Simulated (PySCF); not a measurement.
Run report: Tl, atomic calculation

Tl, configuration 1s2 2s2 2p6 3s2 3p6 3d10 4s2 4p6 4d10 4f14 5s2 5p6 5d10 6s1 6p1 7s1, multiplicity 4. Computed at this level: unrestricted PBEsol, aug-cc-pwCVDZ-PP with ECP60, scalar-relativistic core potential (PySCF).

Input:
```python
from pyscf import gto, scf, dft, mp, cc
mol = gto.M(atom="Tl 0 0 0", charge=0, spin=3, symmetry="D2h",
            basis="aug-cc-pwCVDZ-PP",
            ecp="aug-cc-pwCVDZ-PP")
mf = dft.UKS(mol, xc="PBEsol")
mf.irrep_nelec = {'Ag': (5, 3), 'B1g': (1, 1), 'B2g': (1, 1), 'B3g': (1, 1), 'B1u': (1, 1), 'B2u': (2, 1), 'B3u': (1, 1)}
mf.kernel()
```

The script is an equivalent of what the driver set up; the driver started from orbitals of its own, so the log can be shorter than this script's would be, and it computed the properties (radii, ⟨L²⟩, response) afterwards. It held the occupations shell by shell, which the script's counts by irreducible representation don't always enforce.

The program's output (extracts):
```
damping factor = 0
level_shift factor = 0
DIIS = <class 'pyscf.scf.diis.CDIIS'>
diis_start_cycle = 1
diis_space = 10
diis_damp = 0
SCF conv_tol = 1e-09
SCF conv_tol_grad = None
number electrons alpha = 12  beta = 9
XC functionals = PBEsol
    J. P. Perdew, A. Ruzsinszky, G. I. Csonka, O. A. Vydrov, G. E. Scuseria, L. A. Constantin, X. Zhou, and K. Burke.,  Phys. Rev. Lett. 100, 136406 (2008)
    J. P. Perdew, A. Ruzsinszky, G. I. Csonka, O. A. Vydrov, G. E. Scuseria, L. A. Constantin, X. Zhou, and K. Burke.,  Phys. Rev. Lett. 100, 136406 (2008)
cycle= 1 E= -171.976644507594  delta_E= -0.013  |g|= 0.0649  |ddm|= 0.916
cycle= 2 E= -171.976739086074  delta_E= -9.46e-05  |g|= 0.0624  |ddm|= 0.289
cycle= 3 E= -171.977803899049  delta_E= -0.00106  |g|= 0.000561  |ddm|= 0.158
cycle= 4 E= -171.977805339233  delta_E= -1.44e-06  |g|= 0.000174  |ddm|= 0.011
cycle= 5 E= -171.977805542391  delta_E= -2.03e-07  |g|= 4.46e-05  |ddm|= 0.00348
cycle= 6 E= -171.977805556954  delta_E= -1.46e-08  |g|= 6.01e-06  |ddm|= 0.00133
cycle= 7 E= -171.977805557007  delta_E= -5.26e-11  |g|= 5.17e-07  |ddm|= 6.37e-05
converged SCF energy = -171.977805557007  <S^2> = 3.7515267  2S+1 = 4.0007633
```

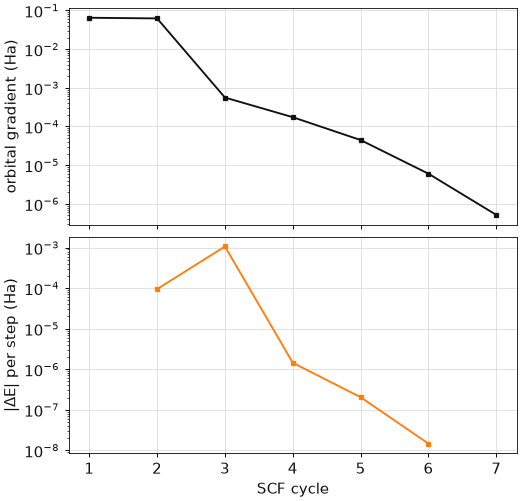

Convergence: orbital gradient and change of the energy from step to step (the smallest changes aren't drawn) against the SCF cycle. The residual falls almost steadily, with no more than small rises or pauses. It goes from 0.065 to 5.2×10⁻⁷ in 7 steps.

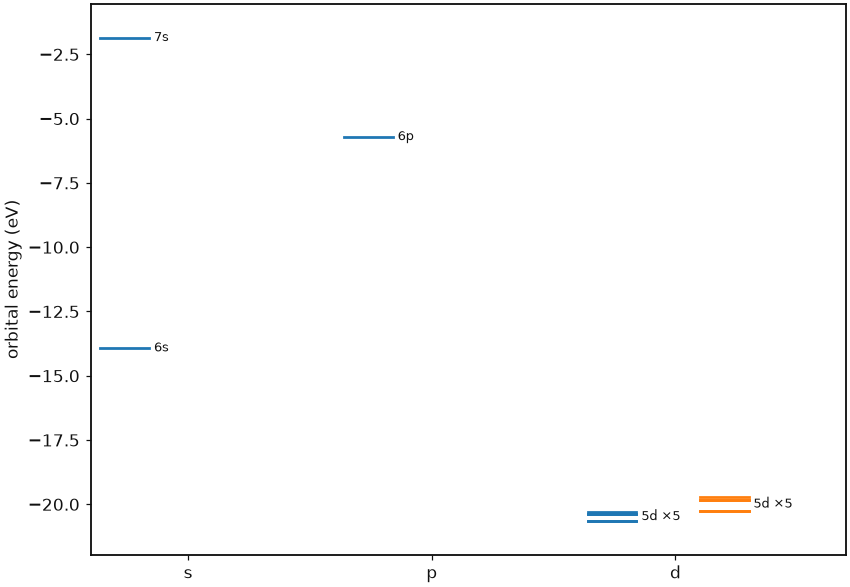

Orbital energies of the mean field, from the top down to −20.6 eV, by angular momentum, α spin at the left of each column and β at the right; ×n counts the orbitals under one label. Empty levels that the record names by l alone aren't drawn. The highest filled orbital is 7s α at −1.85 eV, the lowest empty one s β at −12.4 eV.

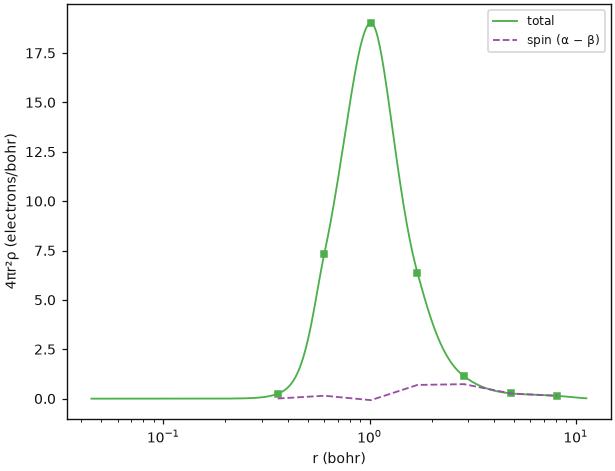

Spherically averaged radial density 4πr²ρ of the mean field (valence electrons alone, under a core potential) and its spin part; markers are the stored points, which are sparse, and the line is a monotone interpolation between them. The largest stored value is 19.0 electrons/bohr at r = 1.0 bohr. Root-mean-square radii of the shells: 5s 0.942, 5p 1.08, 5d 1.50, 6s 2.52, 6p 3.53, 7s 7.12 bohr.

Results in brief:

- outcome: converged
- total energy (valence electrons, under a core potential): −171.977806 hartree
- ⟨S²⟩: 3.752
- ⟨L²⟩: 2.04
- SCF iterations: 7
- hardware: 1 CPU thread, shared host
- CPU time: 9.8 s (integrals apart)

Notes:

The driver held the occupations shell by shell, and empty p levels lie below the filled 7s. This is not the ground configuration of the species. Limits: unstable response matrix: no polarizability.
